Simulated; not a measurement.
**MnPt: magnetic order and moments**

The task, for MnPt: sweep the held total moment.

Program: an electronic-structure code. Level of theory: DFT PBEsol, scalar-relativistic, plane waves, PAW. These are calculated values, not measurements.

### Step 1. The starting structure

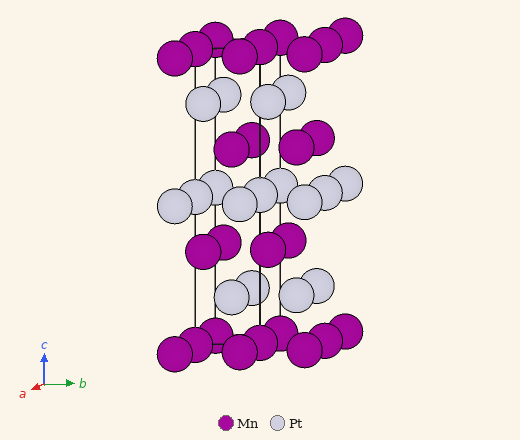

The starting structure, seen slightly off an axis (manganese purple, platinum light grey). 2×2×1 cells are drawn. Atoms on the faces are drawn again on the opposite ones. The cell drawn here is the conventional one.

Coordinates:

```
Mn Pt
1.0
     1.77478    1.77478    3.76255
     1.77478    3.76255    1.77478
     3.76255    1.77478    1.77478
Mn Pt
1 1
Direct
  0.00000 0.00000 0.00000
  0.50000 0.50000 0.50000
```

This cell was relaxed beforehand with the same method: volume 14.45 Å³/atom, gap on the mesh none (metal), site moments up to 3.5 μB.

This is a hypothetical structure, made by putting the elements on a prototype's sites.

### Step 2. Held total moment: 0 μB

input.yaml reads:

```yaml
crystal:
  lattice:
    - [1.7747809235, 1.7747809235, 3.7625483332]
    - [1.7747809235, 3.7625483332, 1.7747809235]
    - [3.7625483332, 1.7747809235, 1.7747809235]
  atoms:
    - { symbol: Mn, position: [0.0, 0.0, 0.0] }
    - { symbol: Pt, position: [0.5, 0.5, 0.5] }
basis:
  ecutwfc: 420
kpoints:
  mp_grid: { grid: [18, 18, 18] }
hamiltonian:
  xc: pbesol
scf:
  occupations: { method: gaussian, width: 0.1 }
  lower_state_search: "off"
output:
  forces: true
  stress: true
  eigenvalues: true
magnetization:
  spin_polarized: true
  initial_magnetization: 0.0
  spin_locking: { lock_magnetization: hard }
```

The run is started by

```bash
dft run input.yaml --threads 1 --pin off --max-ram 2560MiB --backend cpu --events-out ev --progress --plain --runs-dir out
```

The program printed, shortened:

```text
Warning: output.stress: scf.convergence.dr2_threshold = 1e-7 eV (the SCF's general default) is looser than the 2e-10 eV advised for a printed stress (1e-10 eV for each atom of the cell: 2). What an SCF threshold leaves in a stress goes as its square root, and in the free energy as the [...]
Warning: RAYON_NUM_THREADS=1 ignored (pool sized by the plan → 1); use --threads N
[...]
Pseudopotentials: kind: paw
Pseudopotential: Mn, paw, valence charge 15, recommended cutoff 420 eV (normal), Mn.paw
Pseudopotential: Pt, paw, valence charge 18, recommended cutoff 420 eV (normal), Pt.paw
Functional definition: PBEsol
[...]
Crystal: 2 atoms, lattice volume = 28.892 Å³
Basis set: ecut = 420 eV, 561 PW (Γ), FFT grids on a1−a3, a2−a3, a3, exchange–correlation on 40×40×64 points (8 copies of the dense FFT grid, shifted against one another)
Bands: 21, of which v1, the nominal top of the filled ones, is band 17 counted from 1 (16 counted from 0)
Symmetry: 12 space group operations
Space group: R-3m (ITA 166), of the structure as read, at distance tolerance 3.1e-5 Å
k-points: 580 of 5832
[...]
SCF iter   1: F=—  HF=-16273.496980 eV  |F-HF|=—  |Δ(HF+E_count)|=         —  Δρ=3.72e-1 (↑3.72e-1 ↓3.72e-1)  dr2=2.67e2  dr2_m=0.00e0  M=0.000 μB ∫|m|=0.000 μB  β_m=0.30  ethr=3.10e-3  ⟨swp⟩=3.8  Hψ=44658  notcnv=0
[...]
spin=Collinear: Kerker preconditioning applied to the charge; magnetization (m = ρ↑ − ρ↓) channel mixes plain (no charge-response kernel on spin).
[...]
SCF iter  13: F=-16252.090353 eV  HF=-16252.090353 eV  |F-HF|=1.79e-8  |Δ(HF+E_count)|=   6.68e-9  Δρ=5.40e-6 (↑5.40e-6 ↓5.40e-6)  dr2=2.42e-8  dr2_m=0.00e0  M=0.000 μB ∫|m|=0.000 μB  ethr=3.03e-10  ⟨swp⟩=5.0  Hψ=46659  notcnv=0
[...]
SCF converged after 13 iterations
Stability checked in part: among states of this total moment the steps that led to this state did not find it unstable. No probe was made; neither looks for a lower state of another moment (fixed_total_moment; see scf.lower_state_search)
Magnetization: 0.0000 μB (16.5000 up, 16.5000 down)
Absolute magnetization: 0.0000 μB (∫|ρ↑−ρ↓|)
Spin contamination: 0.0000 ħ² per cell (⟨S²⟩ above its minimum at these occupations)
Per-site moments (μB) at R_I (Å): [(0.0, 1.0983447337092398), (0.0, 1.0983447337092398)]
Free energy (F): -16252.090353 eV
[...]
E sigma→0 (E₀):  -16252.081467 eV
Entropy (-TS):   -0.017772 eV (-8.886 meV/atom)
Fermi energy:    19.392895 (↑ 19.392895, ↓ 19.392895) eV
[...]
--- Forces (eV/Å), atoms counted from 1 ---
  atom   1  Mn    -0.00000000    -0.00000000     0.00000000
  atom   2  Pt     0.00000000     0.00000000     0.00000000
[...]
--- Stress (GPa, compression-positive) ---
      -24.793795       6.260924       6.260924
        6.260924     -24.793795       6.260924
        6.260924       6.260924     -24.793795
  P = ⅓ Tr σ = -24.7938 GPa (-247.938 kbar)
--- Band table (eV; the first three rows and the last of 1160) ---
  k-point 0 ↑: bands = ["-79.5122", "-59.5505", "-33.7652", "-33.4694", "-33.4694", "-28.4785", "-28.2921", "-28.2921", "10.1161", "13.3854", "15.5670", "15.5670", "16.8288", "16.8288", "18.1270", "19.2456", "19.2456", "19.8722", "20.2811", "20.2811", "26.7499"]
[...]
```

Run time: 32 s. Hardware: 1 thread of Intel Xeon Platinum 8259CL at 2.50GHz (Skylake/Cascade Lake), shared host; peak memory 0.73 GiB.

This run gives -8126.0407 eV/atom at zero smearing, pressure -24.79 GPa and no gap on the mesh. The log warns that no starting moments were given.

### Step 3. Held total moment set to 0.62 μB

Edit input.yaml of step 2 so:

```diff
@@ -23,3 +23,3 @@
   spin_polarized: true
-  initial_magnetization: 0.0
+  initial_magnetization: 0.62
   spin_locking: { lock_magnetization: hard }
```

The run is started by

```bash
dft run input.yaml --threads 1 --pin off --max-ram 2560MiB --backend cpu --events-out ev --progress --plain --runs-dir out
```

The program printed, shortened:

```text
[...]
SCF converged after 15 iterations
Stability checked in part: among states of this total moment the steps that led to this state did not find it unstable. No probe was made; neither looks for a lower state of another moment (fixed_total_moment; see scf.lower_state_search)
an eigenvalue changed by more than its tolerance at an iteration that met the thresholds in force, so the SCF went on 1 time: the last check found none over its tolerance
Magnetization: 0.6200 μB (16.8100 up, 16.1900 down)
Absolute magnetization: 0.8018 μB (∫|ρ↑−ρ↓|, with the PAW one-centre terms)
Spin contamination: 0.0636 ħ² per cell (⟨S²⟩ above its minimum at these occupations)
Per-site moments (μB) at R_I (Å): [(0.6983689615542338, 1.0983447337092398), (-0.07002952417762169, 1.0983447337092398)]
Free energy (F): -16252.121009 eV
[...]
E sigma→0 (E₀):  -16252.110765 eV
Entropy (-TS):   -0.020489 eV (-10.245 meV/atom)
Fermi energy:    19.412110 (↑ 19.307011, ↓ 19.517209) eV
[...]
--- Forces (eV/Å), atoms counted from 1 ---
  atom   1  Mn    -0.00000000    -0.00000000    -0.00000000
  atom   2  Pt     0.00000000     0.00000000     0.00000000
[...]
--- Stress (GPa, compression-positive) ---
      -23.750407       5.903917       5.903917
        5.903917     -23.750407       5.903917
        5.903917       5.903917     -23.750407
  P = ⅓ Tr σ = -23.7504 GPa (-237.504 kbar)
--- Band table (eV; the first three rows and the last of 1160) ---
  k-point 0 ↑: bands = ["-79.4810", "-59.9027", "-33.7360", "-33.4332", "-33.4332", "-28.8359", "-28.6330", "-28.6330", "10.1101", "13.3852", "15.5766", "15.5766", "16.7837", "16.7837", "17.9620", "18.9343", "18.9343", "19.8483", "20.0288", "20.0288", "26.6732"]
[...]
```

Run time: 99 s. Hardware: 1 thread of Intel Xeon Platinum 8259CL at 2.50GHz (Skylake/Cascade Lake), shared host; peak memory 0.84 GiB.

Read-out: -8126.0554 eV/atom at zero smearing, pressure -23.75 GPa and no gap on the mesh. Site moments in spheres: Mn +0.70, Pt -0.07 μB; cell moment 0.62 μB.

### Step 4. Held total moment: 1.25 μB

Edit input.yaml of step 3 so:

```diff
@@ -23,3 +23,3 @@
   spin_polarized: true
-  initial_magnetization: 0.62
+  initial_magnetization: 1.25
   spin_locking: { lock_magnetization: hard }
```

The run is started by

```bash
dft run input.yaml --threads 1 --pin off --max-ram 2560MiB --backend cpu --events-out ev --progress --plain --runs-dir out
```

The program printed, shortened:

```text
Warning: output.stress: scf.convergence.dr2_threshold = 1e-7 eV (the SCF's general default) is looser than the 2e-10 eV advised for a printed stress (1e-10 eV for each atom of the cell: 2). What an SCF threshold leaves in a stress goes as its square root, and in the free energy as the [...]
Warning: RAYON_NUM_THREADS=1 ignored (pool sized by the plan → 1); use --threads N
[...]
Pseudopotentials: kind: paw
Pseudopotential: Mn, paw, valence charge 15, recommended cutoff 420 eV (normal), Mn.paw
Pseudopotential: Pt, paw, valence charge 18, recommended cutoff 420 eV (normal), Pt.paw
Functional definition: PBEsol
[...]
Crystal: 2 atoms, lattice volume = 28.892 Å³
Basis set: ecut = 420 eV, 561 PW (Γ), FFT grids on a1−a3, a2−a3, a3, exchange–correlation on 40×40×64 points (8 copies of the dense FFT grid, shifted against one another)
Bands: 22, of which v1, the nominal top of the filled ones, is band 17 counted from 1 (16 counted from 0)
Symmetry: 12 space group operations
[...]
an eigenvalue changed by more than its tolerance at an iteration that met the thresholds in force, so the SCF went on 1 time: the last check found none over its tolerance
Magnetization: 1.2500 μB (17.1250 up, 15.8750 down)
Absolute magnetization: 1.4729 μB (∫|ρ↑−ρ↓|, with the PAW one-centre terms)
Spin contamination: 0.0988 ħ² per cell (⟨S²⟩ above its minimum at these occupations)
Per-site moments (μB) at R_I (Å): [(1.333176865025086, 1.0983447337092398), (-0.07564210003672812, 1.0983447337092398)]
Free energy (F): -16252.211445 eV
[...]
E sigma→0 (E₀):  -16252.202717 eV
Entropy (-TS):   -0.017455 eV (-8.727 meV/atom)
Fermi energy:    19.447254 (↑ 19.280600, ↓ 19.613908) eV
[...]
--- Forces (eV/Å), atoms counted from 1 ---
  atom   1  Mn    -0.00000000    -0.00000000    -0.00000000
  atom   2  Pt     0.00000000     0.00000000    -0.00000000
[...]
--- Stress (GPa, compression-positive) ---
      -21.316852       5.664114       5.664114
        5.664114     -21.316852       5.664114
        5.664114       5.664114     -21.316852
  P = ⅓ Tr σ = -21.3169 GPa (-213.169 kbar)
--- Band table (eV; the first three rows and the last of 1160) ---
[... band rows left out ...]
[...]
```

It took 60 s on 1 thread of Intel Xeon Platinum 8259CL at 2.50GHz (Skylake/Cascade Lake), shared host; peak memory 0.82 GiB.

This run gives -8126.1014 eV/atom at zero smearing, pressure -21.32 GPa and no gap on the mesh. Site moments in spheres: Mn +1.33, Pt -0.08 μB; cell moment 1.25 μB.

### Step 5. Held total moment set to 1.88 μB

Edit input.yaml of step 4 so:

```diff
@@ -23,3 +23,3 @@
   spin_polarized: true
-  initial_magnetization: 1.25
+  initial_magnetization: 1.88
   spin_locking: { lock_magnetization: hard }
```

The run is started by

```bash
dft run input.yaml --threads 1 --pin off --max-ram 2560MiB --backend cpu --events-out ev --progress --plain --runs-dir out
```

The program printed, shortened:

```text
[...]
SCF converged after 12 iterations
Stability checked in part: among states of this total moment the steps that led to this state did not find it unstable. No probe was made; neither looks for a lower state of another moment (fixed_total_moment; see scf.lower_state_search)
Magnetization: 1.8800 μB (17.4400 up, 15.5600 down)
Absolute magnetization: 2.0351 μB (∫|ρ↑−ρ↓|, with the PAW one-centre terms)
Spin contamination: 0.1020 ħ² per cell (⟨S²⟩ above its minimum at these occupations)
Per-site moments (μB) at R_I (Å): [(1.8975162969614014, 1.0983447337092398), (-0.02358194969452672, 1.0983447337092398)]
Free energy (F): -16252.318076 eV
[...]
E sigma→0 (E₀):  -16252.310121 eV
Entropy (-TS):   -0.015909 eV (-7.954 meV/atom)
Fermi energy:    19.469038 (↑ 19.308003, ↓ 19.630074) eV
[...]
--- Forces (eV/Å), atoms counted from 1 ---
  atom   1  Mn    -0.00000000    -0.00000000     0.00000000
  atom   2  Pt     0.00000000     0.00000000    -0.00000000
[...]
--- Stress (GPa, compression-positive) ---
      -17.958063       4.901774       4.901774
        4.901774     -17.958063       4.901774
        4.901774       4.901774     -17.958063
  P = ⅓ Tr σ = -17.9581 GPa (-179.581 kbar)
--- Band table (eV; the first three rows and the last of 1160) ---
  k-point 0 ↑: bands = ["-79.3864", "-60.4007", "-33.6395", "-33.3546", "-33.3546", "-29.3254", "-29.1307", "-29.1307", "10.0882", "13.3668", "15.5865", "15.5865", "16.6933", "16.6933", "17.6263", "18.5017", "18.5017", "19.7436", "19.7436", "19.8000", "26.5289", "33.9460"]
[...]
```

It took 76 s on 1 thread of Intel Xeon Platinum 8259CL at 2.50GHz (Skylake/Cascade Lake), shared host; peak memory 0.82 GiB.

This run gives -8126.1551 eV/atom at zero smearing, pressure -17.96 GPa and no gap on the mesh. Site moments in spheres: Mn +1.90 μB; cell moment 1.88 μB.

### Step 6. Held total moment set to 2.5 μB

Edit input.yaml of step 5 so:

```diff
@@ -23,3 +23,3 @@
   spin_polarized: true
-  initial_magnetization: 1.88
+  initial_magnetization: 2.5
   spin_locking: { lock_magnetization: hard }
```

The run is started by

```bash
dft run input.yaml --threads 1 --pin off --max-ram 2560MiB --backend cpu --events-out ev --progress --plain --runs-dir out
```

The program printed, shortened:

```text
Warning: output.stress: scf.convergence.dr2_threshold = 1e-7 eV (the SCF's general default) is looser than the 2e-10 eV advised for a printed stress (1e-10 eV for each atom of the cell: 2). What an SCF threshold leaves in a stress goes as its square root, and in the free energy as the [...]
Warning: RAYON_NUM_THREADS=1 ignored (pool sized by the plan → 1); use --threads N
[...]
Pseudopotentials: kind: paw
Pseudopotential: Mn, paw, valence charge 15, recommended cutoff 420 eV (normal), Mn.paw
Pseudopotential: Pt, paw, valence charge 18, recommended cutoff 420 eV (normal), Pt.paw
Functional definition: PBEsol
[...]
Crystal: 2 atoms, lattice volume = 28.892 Å³
Basis set: ecut = 420 eV, 561 PW (Γ), FFT grids on a1−a3, a2−a3, a3, exchange–correlation on 40×40×64 points (8 copies of the dense FFT grid, shifted against one another)
Bands: 22, of which v1, the nominal top of the filled ones, is band 17 counted from 1 (16 counted from 0)
Symmetry: 12 space group operations
[...]
an eigenvalue changed by more than its tolerance at an iteration that met the thresholds in force, so the SCF went on 1 time: the last check found none over its tolerance
Magnetization: 2.5000 μB (17.7500 up, 15.2500 down)
Absolute magnetization: 2.6409 μB (∫|ρ↑−ρ↓|, with the PAW one-centre terms)
Spin contamination: 0.1297 ħ² per cell (⟨S²⟩ above its minimum at these occupations)
Per-site moments (μB) at R_I (Å): [(2.4709054571159146, 1.0983447337092398), (6.237392779520202e-5, 1.0983447337092398)]
Free energy (F): -16252.419714 eV
[...]
E sigma→0 (E₀):  -16252.408850 eV
Entropy (-TS):   -0.021728 eV (-10.864 meV/atom)
Fermi energy:    19.522042 (↑ 19.338645, ↓ 19.705440) eV
[...]
--- Forces (eV/Å), atoms counted from 1 ---
  atom   1  Mn    -0.00000000     0.00000000     0.00000000
  atom   2  Pt     0.00000000    -0.00000000    -0.00000000
[...]
--- Stress (GPa, compression-positive) ---
      -13.044860       3.084734       3.084734
        3.084734     -13.044860       3.084734
        3.084734       3.084734     -13.044860
  P = ⅓ Tr σ = -13.0449 GPa (-130.449 kbar)
--- Band table (eV; the first three rows and the last of 1160) ---
[... band rows left out ...]
[...]
```

Run time: 93 s. Hardware: 1 thread of Intel Xeon Platinum 8259CL at 2.50GHz (Skylake/Cascade Lake), shared host; peak memory 0.82 GiB.

Read-out: -8126.2044 eV/atom at zero smearing, pressure -13.04 GPa and no gap on the mesh. Site moments in spheres: Mn +2.47 μB; cell moment 2.50 μB.

[end of part 1 of 2]
